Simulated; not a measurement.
## Simulated STM of Ir(100)-p(2x2)-Fe surface alloy

Aim: Tersoff-Hamann images and vacuum spectra of Ir(100)-p(2x2)-Fe surface alloy.

Main program and level: unnamed code; plane-wave DFT, PBE, built-in PAW, in the first sound run; inputs show where later runs differ.

**1. The starting structure**

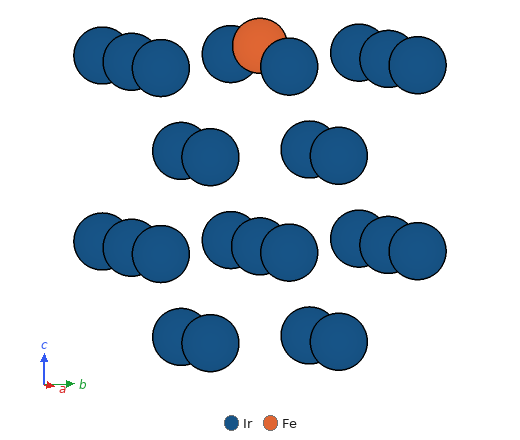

The cell as given, from the side, with the c axis up (iridium blue, iron orange). Some periodic images of atoms are drawn too.

The cell holds 16 atoms: 15 Ir and 1 Fe. Cell: a = 5.431 Å, b = 5.431 Å, c = 23.060 Å, α = 90.0°, β = 90.0°, γ = 90.0°. Vacuum lies along c.

**2. Relaxation**

The structure is relaxed first, because levels and dipoles at a surface follow the positions of the outer atoms.

The input, input.yaml:

```yaml
crystal:
  lattice:
    - [5.4305800795, 0.0, 0.0]
    - [0.0, 5.4305800795, 0.0]
    - [0.0, 0.0, 23.06]
  atoms:
    - { symbol: Ir, position: [0.25, 0.25, 0.3686036427] }
    - { symbol: Ir, position: [0.25, 0.75, 0.3686036427] }
    - { symbol: Ir, position: [0.75, 0.25, 0.3686036427] }
    - { symbol: Ir, position: [0.75, 0.75, 0.3686036427] }
    - { symbol: Ir, position: [0.0, 0.0, 0.4518647008] }
    - { symbol: Ir, position: [0.0, 0.5, 0.4518647008] }
    - { symbol: Ir, position: [0.5, 0.0, 0.4518647008] }
    - { symbol: Ir, position: [0.5, 0.5, 0.4518647008] }
    - { symbol: Ir, position: [0.25, 0.25, 0.5351257589] }
    - { symbol: Ir, position: [0.25, 0.75, 0.5351257589] }
    - { symbol: Ir, position: [0.75, 0.25, 0.5351257589] }
    - { symbol: Ir, position: [0.75, 0.75, 0.5351257589] }
    - { symbol: Ir, position: [0.0, 0.0, 0.618386817] }
    - { symbol: Ir, position: [0.0, 0.5, 0.618386817] }
    - { symbol: Ir, position: [0.5, 0.0, 0.618386817] }
    - { symbol: Fe, position: [0.5, 0.5, 0.6313963573], spin: 3.0 }
magnetization:
  spin_polarized: true
kpoints:
  mp_grid: { grid: [5, 5, 1] }
hamiltonian:
  xc: pbe
scf:
  occupations: { method: fermi_dirac, width: 0.1 }
  convergence: { dr2_threshold: 1.0e-08 }
efield:
  axis: 3
  dipole_correction: true
  ramp_position: 0.97
  ramp_width: 0.06
relax:
  f_tol: 0.015
  max_steps: 90
  constraints: [{ sites: [0, 1, 2, 3, 4, 5, 6, 7] }]
output:
  write_potential: true
  write_density: true
  volumetric_format: npy
```

Run with:

```
dft run input.yaml --threads 4 --pin off --max-ram 12288MiB --backend cpu --events-out ev --progress --plain --runs-dir out
```

Numbers of over 12 decimals in the logs are rounded to 6 here.

Output:

```text
Engine: dft, x86_64-unknown-linux-gnu
Pseudopotentials: kind: paw
Pseudopotential: Ir, paw, valence charge 17, recommended cutoff 420 eV (normal), Ir.paw
Pseudopotential: Fe, paw, valence charge 16, recommended cutoff 420 eV (normal), Fe.paw
Functional definition: PBE
  parameter kappa = 0.804
  parameter beta = 0.066725
  exchange = pbe_x(kappa = kappa, mu = beta*pi^2/3)
  correlation = pbe_c(beta = beta)
Crystal: 16 atoms, lattice volume = 680.067 Å³
Basis set: ecut = 420 eV, 13281 PW (Γ), exchange–correlation on 80×80×320 points (8 copies of the dense FFT grid, shifted against one another)
Bands: 165, of which v1, the nominal top of the filled ones, is band 136 counted from 1 (135 counted from 0)
Symmetry: 8 space group operations
k-points: 6 of 25
Non-local potential: Ir, projectors of the file, l = 0: 3, l = 1: 2, l = 2: 2, l = 3: 1
Non-local potential: Fe, projectors of the file, l = 0: 3, l = 1: 2, l = 2: 3, l = 3: 1
PAW form: soft (Blöchl's): semilocal exchange-correlation on the pseudo side does not see the compensation charge
PAW one-centre angular grid: Ir, 590 points (default); XC on 64 Gauss nodes
PAW one-centre angular grid: Fe, 590 points (default); XC on 64 Gauss nodes
Initial density: superposition of atomic densities (neutral atoms: chi_scale 0, normalization atom)
Starting moments: Σ|m| = 3 μB on 1 of 16 sites
Initial wavefunctions: pseudopotential atomic-orbital guess
Functional: x = pbe(κ = 0.804, μ = 0.219515), c = pbe(β = 0.066725)
SCF iter   1: F=—  HF=-183501.534702 eV  |F-HF|=—  |Δ(HF+E_count)|=         —  Δρ=1.84e-2 (↑1.52e-2 ↓1.84e-2)  dr2=9.36e0  dr2_m=4.73e-1  M=3.512 μB ∫|m|=3.757 μB  β_m=1.00  ethr=3.10e-3  p=-0.000 e·Å  D=-1.07e-6 V/Å  ΔV_dip=0.00 eV  dr2_dipole=1.08e-2  V_vac-E_F(+/−)=6.65/6.65 eV  ⟨swp⟩=10.1  Hψ=8740  notcnv=0  defer=25
Mixer restart at iter 1: flushing history
efield: sawtooth ramp at fractional position 0.9700 (set: `efield.ramp_position`, or a place that a band, a saddle search or an elastic batch's reference lends), width 0.0600; the density the first Hamiltonian is built on has a dipole p = -0.000 e·Å; the dipole correction subtracts the counter field D = -1.07e-6 V/Å, which shifts the + side's vacuum level by +0.00 eV against the − side's; the planar-averaged density in the ramp window peaks in size at 3.7e-6 e/Å³
preconditioner: auto → LDOS  [metal: Δε(μ)=0.038 eV  Ē_g=6.118 eV  σ=0.100 eV  W_gap=0.09  n_scr=140 (ndim 8)  ℏωp=17.0 eV  f_vac=0.586  D(μ)=18.89/eV (n_scr^D=120)]
spin=Collinear: LDOS preconditioning applied to the charge; magnetization (m = ρ↑ − ρ↓) channel mixes plain (no charge-response kernel on spin).
SCF iter   2: F=—  HF=-183499.982598 eV  |F-HF|=—  |Δ(HF+E_count)|=    1.55e0  Δρ=8.74e-3 (↑8.11e-3 ↓8.74e-3)  dr2=2.41e0  dr2_m=5.58e-3  M=3.585 μB ∫|m|=3.931 μB  β_m=0.39  ethr=3.10e-3  p=0.018 e·Å  D=4.73e-3 V/Å  ΔV_dip=-0.11 eV  dr2_dipole=8.06e-3  V_vac-E_F(+/−)=6.15/6.26 eV  ⟨swp⟩=2.8  Hψ=3505  notcnv=0  defer=72
density mixer auto → msr1: a metal under ldos (density of states about μ 2.24 of a free-electron gas's, 140 screened modes)
SCF iter   3: F=—  HF=-183499.638127 eV  |F-HF|=—  |Δ(HF+E_count)|=   3.44e-1  Δρ=5.76e-3 (↑5.76e-3 ↓3.29e-3)  dr2=4.62e-1  dr2_m=3.92e-2  M=3.656 μB ∫|m|=4.049 μB  β_m=0.64  ethr=8.91e-4  p=0.038 e·Å  D=1.01e-2 V/Å  ΔV_dip=-0.23 eV  dr2_dipole=8.32e-3  V_vac-E_F(+/−)=5.68/5.91 eV  ⟨swp⟩=2.6  Hψ=3039  notcnv=0  defer=72
SCF iter   4: F=—  HF=-183499.682244 eV  |F-HF|=—  |Δ(HF+E_count)|=   4.41e-2  Δρ=1.48e-3 (↑1.48e-3 ↓1.12e-3)  dr2=3.73e-2  dr2_m=6.34e-3  M=3.691 μB ∫|m|=4.070 μB  β_m=0.59  ethr=1.70e-4  p=0.054 e·Å  D=1.44e-2 V/Å  ΔV_dip=-0.33 eV  dr2_dipole=2.04e-6  V_vac-E_F(+/−)=5.30/5.63 eV  ⟨swp⟩=2.0  Hψ=3684  notcnv=0  defer=72
SCF iter   5: F=—  HF=-183499.681880 eV  |F-HF|=—  |Δ(HF+E_count)|=         —  Δρ=1.00e-3 (↑5.23e-4 ↓1.00e-3)  dr2=6.31e-3  dr2_m=3.05e-3  M=3.670 μB ∫|m|=4.035 μB  β_m=0.59  ethr=1.38e-5  p=0.055 e·Å  D=1.47e-2 V/Å  ΔV_dip=-0.34 eV  dr2_dipole=3.92e-4  V_vac-E_F(+/−)=5.26/5.60 eV  ⟨swp⟩=3.0  Hψ=4041  notcnv=0  defer=72
SCF iter   6: F=—  HF=-183499.681818 eV  |F-HF|=—  |Δ(HF+E_count)|=   6.13e-5  Δρ=1.72e-4 (↑1.59e-4 ↓1.72e-4)  dr2=1.38e-3  dr2_m=6.00e-5  M=3.686 μB ∫|m|=4.044 μB  β_m=0.66  ethr=2.33e-6  p=0.054 e·Å  D=1.44e-2 V/Å  ΔV_dip=-0.33 eV  dr2_dipole=8.57e-5  V_vac-E_F(+/−)=5.25/5.58 eV  ⟨swp⟩=2.3  Hψ=3317  notcnv=0  defer=72
SCF iter   7: F=—  HF=-183499.682035 eV  |F-HF|=—  |Δ(HF+E_count)|=   2.17e-4  Δρ=1.34e-4 (↑8.27e-5 ↓1.34e-4)  dr2=5.00e-4  dr2_m=3.56e-5  M=3.693 μB ∫|m|=4.049 μB  β_m=0.65  ethr=5.08e-7  p=0.054 e·Å  D=1.45e-2 V/Å  ΔV_dip=-0.33 eV  dr2_dipole=1.78e-5  V_vac-E_F(+/−)=5.22/5.56 eV  ⟨swp⟩=2.2  Hψ=2902  notcnv=0  defer=72
SCF iter   8: F=—  HF=-183499.682043 eV  |F-HF|=—  |Δ(HF+E_count)|=   8.27e-6  Δρ=5.09e-5 (↑3.91e-5 ↓5.09e-5)  dr2=1.02e-4  dr2_m=5.86e-6  M=3.700 μB ∫|m|=4.054 μB  β_m=0.58  ethr=1.85e-7  p=0.054 e·Å  D=1.45e-2 V/Å  ΔV_dip=-0.33 eV  dr2_dipole=6.32e-7  V_vac-E_F(+/−)=5.21/5.54 eV  ⟨swp⟩=2.3  Hψ=2993  notcnv=0  defer=72
SCF iter   9: F=—  HF=-183499.682036 eV  |F-HF|=—  |Δ(HF+E_count)|=   7.28e-6  Δρ=1.98e-5 (↑1.64e-5 ↓1.98e-5)  dr2=1.07e-5  dr2_m=1.30e-6  M=3.705 μB ∫|m|=4.057 μB  β_m=0.66  ethr=3.76e-8  p=0.054 e·Å  D=1.44e-2 V/Å  ΔV_dip=-0.33 eV  dr2_dipole=1.35e-6  V_vac-E_F(+/−)=5.20/5.53 eV  ⟨swp⟩=2.9  Hψ=3387  notcnv=0  defer=72
SCF iter  10: F=—  HF=-183499.682044 eV  |F-HF|=—  |Δ(HF+E_count)|=   7.91e-6  Δρ=8.40e-6 (↑7.77e-6 ↓8.40e-6)  dr2=6.87e-7  dr2_m=3.07e-7  M=3.707 μB ∫|m|=4.059 μB  β_m=0.73  ethr=3.94e-9  p=0.054 e·Å  D=1.44e-2 V/Å  ΔV_dip=-0.33 eV  dr2_dipole=5.79e-8  V_vac-E_F(+/−)=5.20/5.53 eV  ⟨swp⟩=2.1  Hψ=3147  notcnv=0  defer=72
SCF iter  11: F=—  HF=-183499.682045 eV  |F-HF|=—  |Δ(HF+E_count)|=   1.21e-6  Δρ=4.46e-6 (↑3.69e-6 ↓4.46e-6)  dr2=1.20e-7  dr2_m=9.21e-8  M=3.709 μB ∫|m|=4.060 μB  β_m=0.86  ethr=2.54e-10  p=0.054 e·Å  D=1.44e-2 V/Å  ΔV_dip=-0.33 eV  dr2_dipole=4.72e-9  V_vac-E_F(+/−)=5.20/5.53 eV  ⟨swp⟩=3.5  Hψ=4461  notcnv=0  defer=72
SCF iter  12: F=—  HF=-183499.682045 eV  |F-HF|=—  |Δ(HF+E_count)|=   2.09e-7  Δρ=2.33e-6 (↑2.33e-6 ↓2.27e-6)  dr2=8.59e-8  dr2_m=2.47e-8  M=3.709 μB ∫|m|=4.060 μB  β_m=0.83  ethr=4.41e-11  p=0.054 e·Å  D=1.44e-2 V/Å  ΔV_dip=-0.33 eV  dr2_dipole=2.14e-10  V_vac-E_F(+/−)=5.20/5.53 eV  ⟨swp⟩=2.8  Hψ=4346  notcnv=0  defer=72
[...]
SCF iter   5: F=—  HF=-183500.018763 eV  |F-HF|=—  |Δ(HF+E_count)|=   3.48e-8  Δρ=5.07e-6 (↑5.07e-6 ↓3.70e-6)  dr2=4.84e-7  dr2_m=4.71e-8  M=3.513 μB ∫|m|=3.973 μB  β_m=0.74  ethr=2.09e-9  p=0.042 e·Å  D=1.13e-2 V/Å  ΔV_dip=-0.26 eV  dr2_dipole=3.31e-8  V_vac-E_F(+/−)=5.30/5.56 eV  ⟨swp⟩=2.2  Hψ=3466  notcnv=0  defer=69
SCF iter   6: F=—  HF=-183500.018764 eV  |F-HF|=—  |Δ(HF+E_count)|=   5.14e-7  Δρ=2.91e-6 (↑2.91e-6 ↓2.03e-6)  dr2=1.81e-7  dr2_m=1.41e-8  M=3.513 μB ∫|m|=3.973 μB  β_m=0.62  ethr=1.79e-10  p=0.042 e·Å  D=1.13e-2 V/Å  ΔV_dip=-0.26 eV  dr2_dipole=1.11e-8  V_vac-E_F(+/−)=5.30/5.56 eV  ⟨swp⟩=3.0  Hψ=4458  notcnv=0  defer=69
SCF iter   7: F=—  HF=-183500.018764 eV  |F-HF|=—  |Δ(HF+E_count)|=   1.51e-8  Δρ=1.81e-6 (↑1.81e-6 ↓9.33e-7)  dr2=2.05e-8  dr2_m=9.25e-9  M=3.513 μB ∫|m|=3.973 μB  β_m=0.60  ethr=6.67e-11  p=0.042 e·Å  D=1.13e-2 V/Å  ΔV_dip=-0.26 eV  dr2_dipole=2.17e-9  V_vac-E_F(+/−)=5.30/5.56 eV  ⟨swp⟩=2.0  Hψ=3067  notcnv=0  defer=69
SCF iter   8: F=—  HF=-183500.018764 eV  |F-HF|=—  |Δ(HF+E_count)|=   2.16e-8  Δρ=1.10e-6 (↑1.10e-6 ↓7.26e-7)  dr2=5.30e-9  dr2_m=4.47e-9  M=3.513 μB ∫|m|=3.973 μB  β_m=0.72  ethr=7.57e-12  p=0.042 e·Å  D=1.13e-2 V/Å  ΔV_dip=-0.26 eV  dr2_dipole=4.24e-10  V_vac-E_F(+/−)=5.30/5.56 eV  ⟨swp⟩=2.5  Hψ=3152  notcnv=0  defer=69
SCF iter   9: F=—  HF=-183500.018764 eV  |F-HF|=—  |Δ(HF+E_count)|=   1.58e-8  Δρ=1.03e-6 (↑3.17e-7 ↓1.03e-6)  dr2=1.40e-8  dr2_m=2.23e-9  M=3.513 μB ∫|m|=3.973 μB  β_m=0.75  ethr=1.96e-12  p=0.042 e·Å  D=1.13e-2 V/Å  ΔV_dip=-0.26 eV  dr2_dipole=1.82e-9  V_vac-E_F(+/−)=5.30/5.56 eV  ⟨swp⟩=2.9  Hψ=4157  notcnv=0  defer=69
SCF iter  10: F=—  HF=-183500.018764 eV  |F-HF|=—  |Δ(HF+E_count)|=   4.13e-9  Δρ=3.76e-7 (↑3.76e-7 ↓1.91e-7)  dr2=1.20e-9  dr2_m=3.91e-10  M=3.513 μB ∫|m|=3.973 μB  β_m=0.61  ethr=1.96e-12  p=0.042 e·Å  D=1.13e-2 V/Å  ΔV_dip=-0.26 eV  dr2_dipole=1.18e-10  V_vac-E_F(+/−)=5.30/5.56 eV  ⟨swp⟩=2.4  Hψ=3597  notcnv=0  defer=69
SCF iter  11: F=-183500.018764 eV  HF=-183500.018764 eV  |F-HF|=0.00e0  |Δ(HF+E_count)|=   2.12e-9  Δρ=1.04e-7 (↑1.04e-7 ↓7.49e-8)  dr2=2.09e-11  dr2_m=4.41e-11  M=3.513 μB ∫|m|=3.973 μB  ethr=1.00e-12  p=0.042 e·Å  D=1.13e-2 V/Å  ΔV_dip=-0.26 eV  dr2_dipole=1.26e-13  V_vac-E_F(+/−)=5.30/5.56 eV  ⟨swp⟩=6.0  Hψ=11347  notcnv=0
SCF 5 converged in 11 iterations: F = -183500.018764 eV  dr2 = 2.09e-11
relax step   5: F+E_penalty+E_count = -183500.01876373 eV  Δ(F+E_penalty+E_count) = -1.102e-4 eV  max|allowed force component| = 1.214e-2 eV/Å  Δτ_max = 0.0058 Å  (11 SCF iters, accepted)
NSCF: frozen V_eff on 6 k-points
the band table was solved once a step of the walk had ended and its energy, with any forces and stress, was formed, with the checks that follow a solve (8755 applications of the Hamiltonian). They found nothing against the state; the energy, forces and stress were not computed again (output.eigenvalues in the input reference)
WARN: The output density's exchange-correlation potential varies sharply where the density is thin. Do not read a vacuum level from v_tot or v_xc, or from such a field of the output density. On a cell that repeats whose density bears no net charge and no dipole along the vacuum's axis use v_es (v_loc + v_h of the components); under efield.dipole_correction with no amplitude use v_es + v_field, which holds any externa [...]
SCF converged after 11 iterations
Magnetization: 3.5126 μB (137.2563 up, 133.7437 down)
Absolute magnetization: 3.9843 μB (∫|ρ↑−ρ↓|, with the PAW one-centre terms)
Spin contamination: 1.0525 ħ² per cell (⟨S²⟩ above its minimum at these occupations)
Per-site moments (μB) at R_I (Å): [(0.055667, 1.120057), (0.055667, 1.120057), (0.055667, 1.120057), (0.055667, 1.120057), (-0.067549, 1.120057), (0.00529799, 1.120057), (0.00529799, 1.120057), (0.0072718, 1.120057), (0.025856, 1.095657), (0.025856, 1.095657), (0.025856, 1.095657), (0.025856, 1.095657), (0.024594, 1.099932), (0.086800, 1.095657), (0.086800, 1.095657), (2.969800, 1.098966)]
Free energy (F): -183500.018764 eV
Harris-Foulkes:  -183500.018764 eV  (|F-HF|=0.00e0)
Internal energy: -183499.319728 eV  (E = F + TS)
E sigma→0 (E₀):  -183499.669246 eV
Entropy (-TS):   -0.699035 eV (-43.690 meV/atom)
Fermi energy:    4.702882 eV
Dipole field:    D = 0.011287 V/Å  (p = 0.042421 e·Å, saw-weighted, corrected)
Work function:   Φ+ = 5.2992 eV   Φ− = 5.5595 eV
Levels:          The Fermi level and band energies are counted from a zero that moves with the ramp; work functions are not
--- Per-component energies (eV) ---
  E_band       = -6924.465241
  E_kinetic    = 9665.281372
  E_local      = -411695.050632  (includes V_loc(G=0)·N_el)
  E_nonlocal   = 1321.344577
  E_hartree    = 201096.233477
  E_xc         = -4117.937986
  E_vxc        = -4626.364662  (∫ρ·V_xc dr)
  E_paw        = -139720.874873  (= ΣΔE_a)
  E_vpaw       = -3782.619072  (= ΣTr[D̂ρ^β])
  E_aug_tail   = 0.001686  (compensation charges beyond the density's cutoff)
  E_efield     = 0.000239  (sawtooth field / dipole correction)
  E_vefield    = 0.474660  (∫n·V_field dr)
  E_ewald      = 159951.682411
  E_smearing   = -0.699035  (= −TS)
  E_closure    = -0.000000  (closes the sum)
  Σ components = -183500.018764   (vs F -183500.018764, Δ=0.00e0)
--- Forces (eV/Å), atoms counted from 1 ---
  atom   1  Ir    -0.01311337    -0.01311337     0.66014257
  atom   2  Ir    -0.01311337     0.01311337     0.66014257
  atom   3  Ir     0.01311337    -0.01311337     0.66014257
  atom   4  Ir     0.01311337     0.01311337     0.66014257
  atom   5  Ir     0.00000000     0.00000000    -1.01835632
  atom   6  Ir     0.00000000     0.00000000    -0.56457262
  atom   7  Ir     0.00000000     0.00000000    -0.56457262
  atom   8  Ir    -0.00000000     0.00000000    -0.53333749
  atom   9  Ir     0.00208497     0.00208497     0.00375811
  atom  10  Ir     0.00208497    -0.00208497     0.00375811
  atom  11  Ir    -0.00208497     0.00208497     0.00375811
  atom  12  Ir    -0.00208497    -0.00208497     0.00375811
  atom  13  Ir    -0.00000000     0.00000000     0.01214328
  atom  14  Ir     0.00000000     0.00000000     0.00872798
  atom  15  Ir    -0.00000000     0.00000000     0.00872798
  atom  16  Fe     0.00000000     0.00000000    -0.00435620
  max |Σ_I F_I| component: 6.70e-6 eV/Å
--- Band table (eV; the first three rows and the last of 12) ---
  k-point 0 ↑: bands = [... 132 lower, 4.8096, 4.8096, 4.9397, 5.1181, 5.1739, 5.3180, 5.3387, 5.3387, ... 25 higher]
  k-point 1 ↑: bands = [... 132 lower, 4.6974, 4.7083, 4.7998, 4.9321, 5.0044, 5.0416, 5.1005, 5.2705, ... 25 higher]
  k-point 2 ↑: bands = [... 132 lower, 4.3372, 4.4393, 4.4518, 4.5438, 4.6724, 4.7051, 4.8845, 4.9402, ... 25 higher]
  k-point 5 ↓: bands = [... 132 lower, 3.9794, 4.1198, 4.1574, 4.3028, 4.5593, 4.5784, 4.6304, 4.8397, ... 25 higher]
--- Relaxed structure (5 steps of the walk, 5 accepted, 0 SCFs on fresh bases) ---
  F+E_penalty+E_count = -183500.01876373 eV   max|allowed force component| = 1.214e-2 eV/Å
  atoms:
    - { symbol: Ir, position: [0.25, 0.25, 0.3686036427] }
    - { symbol: Ir, position: [0.25, 0.750000, 0.3686036427] }
    - { symbol: Ir, position: [0.750000, 0.25, 0.3686036427] }
    - { symbol: Ir, position: [0.750000, 0.750000, 0.3686036427] }
    - { symbol: Ir, position: [0.0, 0.0, 0.4518647008] }
    - { symbol: Ir, position: [0.0, 0.5, 0.4518647008] }
    - { symbol: Ir, position: [0.5, 0.0, 0.4518647008] }
    - { symbol: Ir, position: [0.5, 0.5, 0.4518647008] }
    - { symbol: Ir, position: [0.251086, 0.251086, 0.537297] }
    - { symbol: Ir, position: [0.251086, 0.748914, 0.537297] }
    - { symbol: Ir, position: [0.748914, 0.251086, 0.537297] }
    - { symbol: Ir, position: [0.748914, 0.748914, 0.537297] }
    - { symbol: Ir, position: [0, 0.0, 0.617161] }
    - { symbol: Ir, position: [0, 0.5, 0.616888] }
    - { symbol: Ir, position: [0.5, 0.0, 0.616888] }
    - { symbol: Fe, position: [0.5, 0.5, 0.617766] }
```

It took 2.7 min on 4 threads of AMD EPYC 9R14 (Zen 4), shared host; peak memory 2.7 GiB.

Relaxation path:

```
step  energy less that of the first step (eV)  largest force component (eV/Å)
   1                                   0.0000                          1.0940
   2                                  -0.2869                          0.5740
   3                                  -0.3251                          0.3704
   4                                  -0.3366                          0.0263
   5                                  -0.3367                          0.0121
```

Forces are held to the 8 operations that the run works with; a distortion that breaks them can't arise in this run.

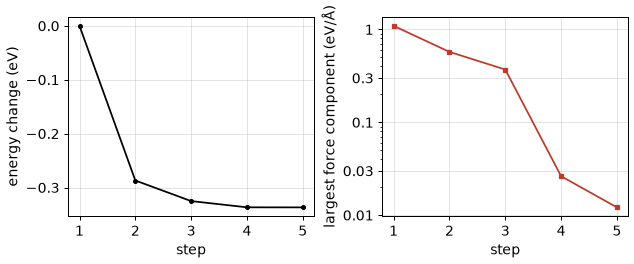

Energy and largest force along the relaxation.

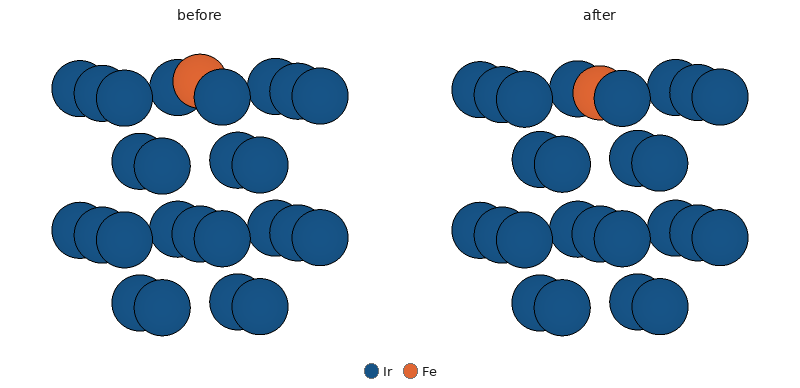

The structure before and after the relaxation, drawn at the same scale.

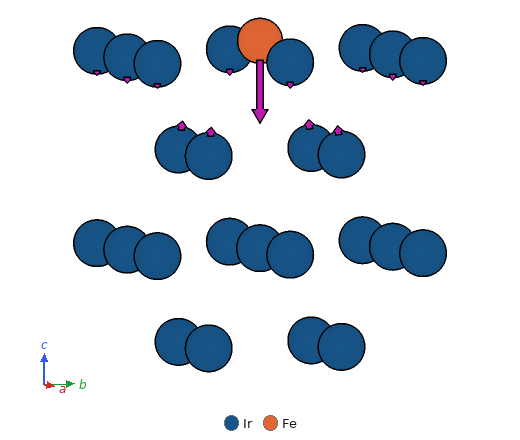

Displacements in the relaxation, exaggerated; the longest in the cell stands for 0.31 Å. Some periodic images of atoms are drawn too.

The atoms that moved most (Å):

```
atom      dx      dy      dz  length
Fe16   0.000   0.000  -0.314   0.314
Ir10   0.006  -0.006   0.050   0.051
 Ir9   0.006   0.006   0.050   0.051
Ir11  -0.006   0.006   0.050   0.051
Ir12  -0.006  -0.006   0.050   0.051
Ir14   0.000   0.000  -0.035   0.035
Ir15   0.000   0.000  -0.035   0.035
Ir13   0.000   0.000  -0.028   0.028
```

Numbers from this step:

* energy at zero smearing: -183499.6692 eV
* total moment: 3.513 μB
* work function, upper face: 5.299 eV
* work function, lower face: 5.560 eV
* dipole along the normal: 0.04242 e·Å
* step between the vacuum levels: -0.2603 eV

Site moment by atom:

```
atom  site moment (μB)
 Ir1              0.06
 Ir2              0.06
 Ir3              0.06
 Ir4              0.06
 Ir5             -0.07
 Ir6              0.01
 Ir7              0.01
 Ir8              0.01
 Ir9              0.03
Ir10              0.03
Ir11              0.03
Ir12              0.03
Ir13              0.02
Ir14              0.09
Ir15              0.09
Fe16              2.97
```

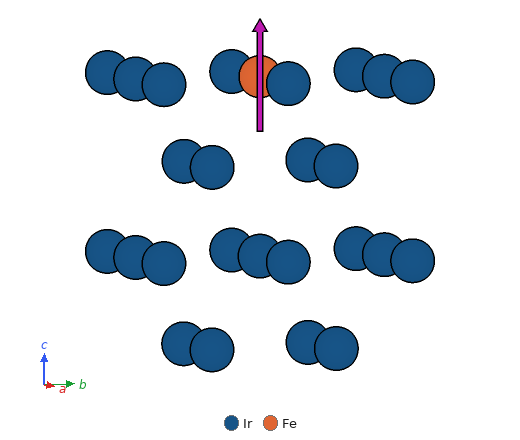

Site moment as arrows, the longest 2.97 μB. Up and down stand for the sign. Arrows give size and sign along the axis of quantisation, drawn up and down the page. Some periodic images of atoms are drawn too.

The relaxation took 5 steps and lowered the energy by 0.34 eV; the largest force on the free atoms ends at 0.012 eV/Å.

The work function of the upper face is 5.30 eV.

[end of part 1 of 3]

[Logs are printed without paths, hosts, clocks, repeated set-up lines and the standing remarks that a program may print on its own settings, such as how far it seeks lower states.]

[Hosts, paths, dates, database ids (printed as entryN), source tags and the programs' standing remarks are cut or masked in the printed files.]
